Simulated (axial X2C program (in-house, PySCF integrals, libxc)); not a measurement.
YGa: relativistic diatomic calculation

- system: YGa, single determinant with M_S = 1 and |Λ| = 0.
- method: HF, spin-free X2C-1e, Y dyall-cv3z, Ga dyall-cv3z (cores contracted) (axial X2C program (in-house, PySCF integrals, libxc))

**Summary**

- outcome: converged
- bond length rₑ: 2.830 Å
- ωₑ: 195.3 cm⁻¹
- energy at the minimum: −5325.22189 hartree
- depth below the fragments: 0.75 eV
- largest ⟨S²⟩ along the curve: 2.74
- hardware: 1 thread of Arm Neoverse V1, 24 GiB of memory available, shared host
- wall time: 11 s
- peak memory: 0.61 GiB

**Notes**

Hartree–Fock lacks correlation, so it usually binds too weakly. ⟨S²⟩ reaches 2.74 where a pure state of this multiplicity has 2.00, so the determinant is spin-contaminated. Caveats: 5 of the 10 points asked for were kept.

**Input**
```
{"zs": [39, 31], "q": 0, "bas": ["dyall-cv3z", "dyall-cv3z"], "levels": ["PBE0", "HF", "BLYP"], "cc": true, "r0": 2.87, "thr": -1.0, "nmax": 90, "npts": 10, "nst": 2, "ntry": 6}
```

The line is the task of a batch: nuclear charges, charge, bases, the levels to run, a first guess of the distance and further settings. This report covers HF without spin-orbit coupling. The log is that of the reference distance 2.771 Å.

Launched within a batch (the task file carries these settings):
```bash
python <driver script> task.json out
```

**The program's output**
```
spin-free X2C-1e  HF
basis functions 269  fitting functions 1361  grid points 5803
iter        total energy     max residual
   1      -5325.172374108     3.85e-01
   2      -5325.210702003     1.31e-02
   3      -5325.214979374     5.00e-02
   4      -5325.218013174     2.26e-02
   5      -5325.220292888     1.53e-02
   6      -5325.220920967     1.09e-02
   7      -5325.221398463     1.79e-03
   8      -5325.221480021     2.29e-03
   9      -5325.221513729     7.60e-04
  10      -5325.221518513     1.92e-04
  11      -5325.221521370     3.62e-04
  12      -5325.221522429     1.87e-04
  13      -5325.221522884     4.48e-05
  14      -5325.221523030     6.18e-05
  15      -5325.221523090     3.67e-05
  16      -5325.221523118     1.52e-05
  17      -5325.221523131     1.34e-05
  18      -5325.221523135     8.92e-06
  19      -5325.221523136     1.68e-06
converged
one-electron -7845.29322470  Coulomb 2472.21213228  exact exchange -183.02287316  xc functional 0.00000000  nuclear repulsion 230.88244244
correlated 6  virtual 372  natural virtual 89  E(MP2) -0.076922794  MP2 remainder -0.002732006
iter   CCSD correlation   residual
   1     -0.087664112   1.44e-01
   2     -0.095267872   7.78e-02
   3     -0.097346367   4.34e-02
   4     -0.099022977   2.93e-02
   5     -0.099810195   1.64e-02
   6     -0.100037303   7.79e-03
   7     -0.100150769   3.74e-03
   8     -0.100136258   2.00e-03
   9     -0.100138997   1.22e-03
  10     -0.100135782   6.80e-04
  11     -0.100142040   3.44e-04
  12     -0.100142724   1.68e-04
  13     -0.100143955   9.23e-05
  14     -0.100144768   4.91e-05
  15     -0.100145828   2.65e-05
  16     -0.100146384   1.25e-05
  17     -0.100146572   6.18e-06
  18     -0.100146660   3.48e-06
  19     -0.100146663   1.92e-06
(T) -0.007378504757055357  T1 0.1139  D1 0.1927  max T2 0.115
```

**The points of the curve**

| R (Å) | E (hartree) | dipole (D; origin at the first atom, positive when the second is positive) | highest filled (eV) | lowest empty (eV) |
| --- | --- | --- | --- | --- |
| 2.605 | −5325.215395 | −2.69 | −6.03 | −0.09 |
| 2.688 | −5325.219543 | −2.65 | −6.08 | −0.11 |
| 2.771 | −5325.221523 | −2.58 | −6.13 | −0.12 |
| 2.868 | −5325.221745 | −2.48 | −6.17 | −0.13 |
| 2.965 | −5325.220292 | −2.33 | −6.03 | −0.14 |

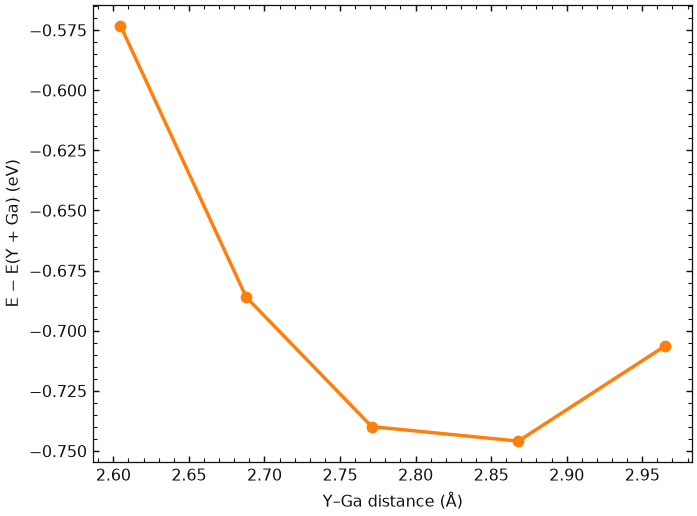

**Figure 1.** Energy at 5 bond lengths, for one set of occupations held fixed; the line joins the points. A polynomial of degree 3 through 5 points gives rₑ = 2.830 Å, ωₑ = 195.3 cm⁻¹ and Bₑ = 0.05423 cm⁻¹. The minimum lies 0.75 eV below Y + Ga, each computed as one determinant at the same level.

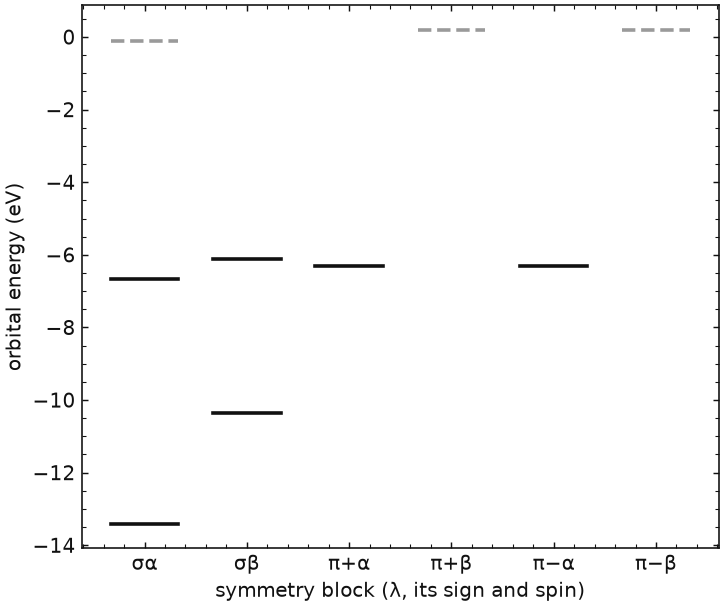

**Figure 2.** Orbital energies near the frontier at 2.77 Å, filled (solid) and empty (dashed); a label such as π−α means λ = −1 and α spin. The highest filled orbital (σβ; 58 % Y s, 34 % Y p) lies at −6.13 eV, the lowest empty one (σα; 60 % Y s, 14 % Y p) at −0.12 eV.
